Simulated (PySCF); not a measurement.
## Atomic calculation, with input and output: Al²⁺

Al²⁺, configuration 1s2 2s2 2p6 3p1, multiplicity 2. Computed at this level: unrestricted TPSSh, dyall-av3z, spin-free X2C-1e, Gaussian nucleus (PySCF).

## Input
```python
from pyscf import gto, scf, dft, mp, cc
import basis_set_exchange as bse
mol = gto.M(atom="Al 0 0 0", charge=2, spin=1, symmetry="D2h",
            basis=gto.basis.parse(bse.get_basis("dyall-av3z", elements=["Al"], fmt="nwchem")),
            nucmod="G")
mf = dft.UKS(mol, xc="TPSSH").sfx2c1e()
mf.irrep_nelec = {'Ag': (2, 2), 'B1u': (1, 1), 'B2u': (2, 1), 'B3u': (1, 1)}
mf.kernel()
```

The script is an equivalent of what the driver set up; the driver started from orbitals of its own, so the log can be shorter than this script's would be, and it computed the properties (radii, ⟨L²⟩, response) afterwards. It held the occupations shell by shell, which the script's counts by irreducible representation don't always enforce.

Hardware: 1 CPU thread, shared host.

## The program's output (extracts)
```
damping factor = 0
level_shift factor = 0
DIIS = <class 'pyscf.scf.diis.CDIIS'>
diis_start_cycle = 1
diis_space = 10
diis_damp = 0
SCF conv_tol = 1e-09
SCF conv_tol_grad = None
number electrons alpha = 6  beta = 5
XC functionals = TPSSH
    V. N. Staroverov, G. E. Scuseria, J. Tao, and J. P. Perdew.,  J. Chem. Phys. 119, 12129 (2003)
cycle= 1 E= -241.685118239932  delta_E= -0.0047  |g|= 0.0111  |ddm|= 0.0738
cycle= 2 E= -241.685139384189  delta_E= -2.11e-05  |g|= 0.0035  |ddm|= 0.00999
cycle= 3 E= -241.68514067973  delta_E= -1.3e-06  |g|= 0.00126  |ddm|= 0.00103
cycle= 4 E= -241.685140833235  delta_E= -1.54e-07  |g|= 3.41e-05  |ddm|= 0.000348
cycle= 5 E= -241.685140834086  delta_E= -8.51e-10  |g|= 1.95e-06  |ddm|= 7.77e-05
converged SCF energy = -241.685140834086  <S^2> = 0.75000759  2S+1 = 2.0000076
```

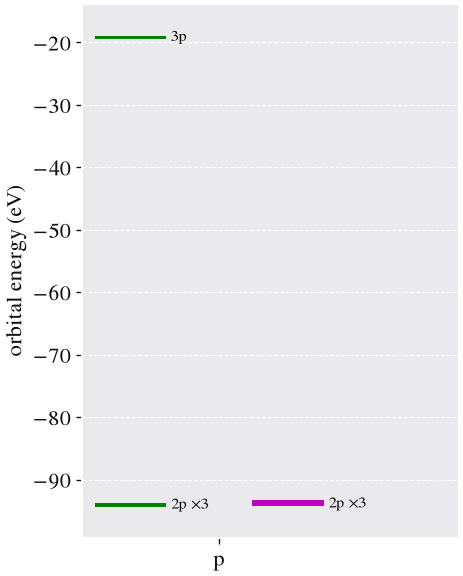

*Orbital energies of the mean field, from the top down to −94.1 eV, by angular momentum, α spin at the left of each column and β at the right; ×n counts the orbitals under one label. Empty levels that the record names by l alone aren't drawn.*

The highest filled orbital is 3p α at −19.1 eV, the lowest empty one s α at −24.2 eV.

## Results in brief

```
      quantity                    value
       outcome                converged
  total energy      −241.685141 hartree
          ⟨S²⟩                    0.750
          ⟨L²⟩                     2.00
SCF iterations                        5
      CPU time  3.2 s (integrals apart)
```

## Notes

The driver held the occupations shell by shell, and empty s levels lie below the filled 3p. This is not the ground configuration of the species.
